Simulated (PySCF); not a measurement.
**C5H8OS2Si (SMILES CSc1ccc(S[SiH3])o1): density, localisation and related maps**

Input file:

```
{"job": {"kind": "nmr", "xc": "PBE0", "basis": "pcSseg-1"}, "charge": 0, "multiplicity": 1}
C     -1.831835     1.809499    -0.156531
S     -2.381642     0.369999     0.807540
C     -1.006330    -0.687885     0.593085
C     -0.785775    -1.945164     1.074300
C      0.490005    -2.333118     0.594443
C      0.950328    -1.284118    -0.143037
S      2.427649    -1.043669    -1.024850
Si     1.983484     0.951132    -1.730312
O      0.046008    -0.270368    -0.153057
H     -0.917126     2.206831     0.272090
H     -2.631271     2.539690    -0.087773
H     -1.675562     1.518060    -1.190330
H     -1.450349    -2.513375     1.689892
H      0.998180    -3.257898     0.766212
H      3.178674     1.258849    -2.494753
H      1.814845     1.812001    -0.567449
H      0.783719     0.881564    -2.553474
```

Command:

```sh
OMP_NUM_THREADS=1 python probes_run.py task.json out
```

Geometry: GFN2-xTB.

Method: PySCF, PBE0/pcSseg-1, SCF density, gas phase, non-relativistic.

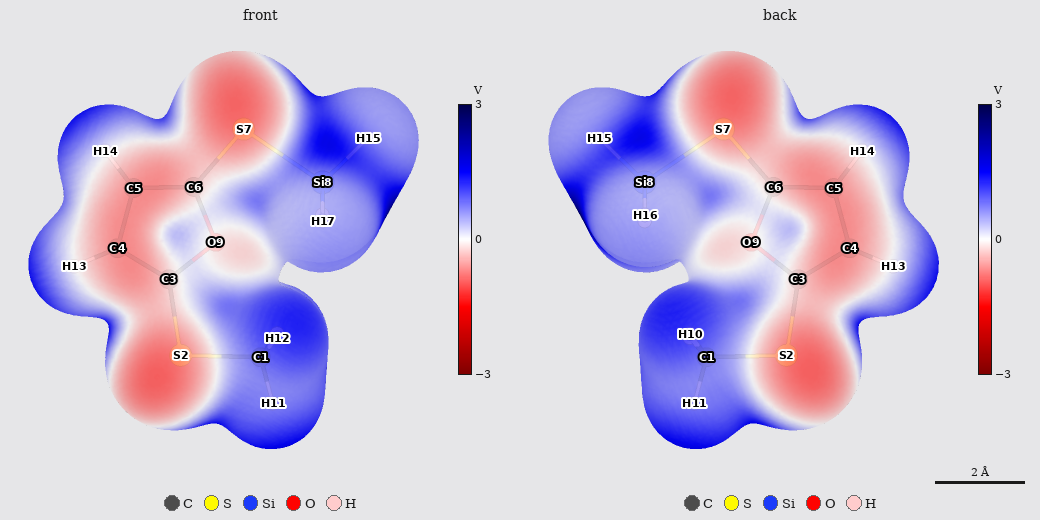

Figure 1. The electrostatic potential painted on the density surface at 0.004 e/bohr³, seen from the front and from behind; the colour scale runs from red (negative) to blue (positive).

### Where is the surface potential most negative and most positive?

The most negative region (about −0.9 V) lies over S2 and S7, the most positive (about +2.4 V) over Si8.

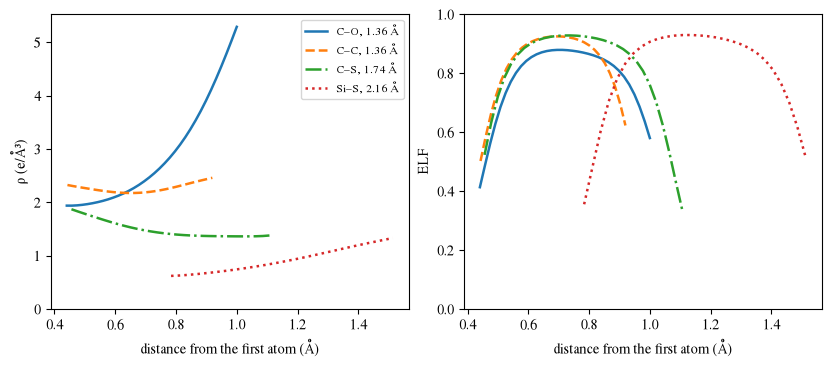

Figure 2. Total electron density and electron localisation function along straight lines between neighbouring atoms. The curves leave out the atomic cores.

### What can be read from the curves?

C–O (1.36 Å): ρ at the midpoint is about 2.3 e/Å³, with its minimum of 1.9 e/Å³ about 0.5 Å from C; the ELF peaks at about 0.90 between the atoms, as expected for a shared but strongly polarised pair.
C–C (1.36 Å): the density is about 2.2 e/Å³ at the midpoint; the ELF peaks at about 0.95 between the atoms; a covalent bond.
C–S (1.74 Å): ρ is about 1.4 e/Å³ halfway; the ELF peaks at about 0.95 between the atoms: a covalent bond.
Si–S (2.16 Å): ρ at the midpoint is about 0.82 e/Å³; the ELF peaks at about 0.95 between the atoms: a covalent bond.

The PBE0/pcSseg-1 NMR shielding run behind this (17 atoms in its input) took 88 s of wall time on one thread of Arm Neoverse V1, with a peak memory of 1 GiB. The host was shared, so the time is rough.
